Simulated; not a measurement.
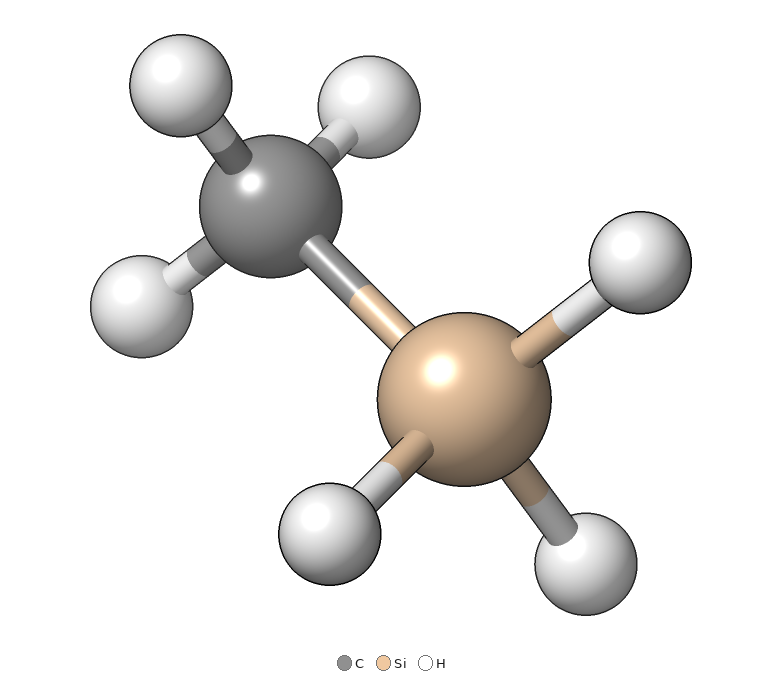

The geometry was computed by an optimisation with PBE0-D4/def2-TZVP. Properties computed with RKS PBE0-D4/def2-TZVP.

Predict the main results.

The species is CH6Si.
- dipole moment: 0.83 D
- dispersion correction: −8.1 kJ/mol

Cost: the PBE0-D4/def2-TZVP relaxation behind this (8 atoms in its input) needed 2.9 s of wall time on 4 threads of AMD EPYC 7R13. The host was shared with other jobs. The program was a development build.
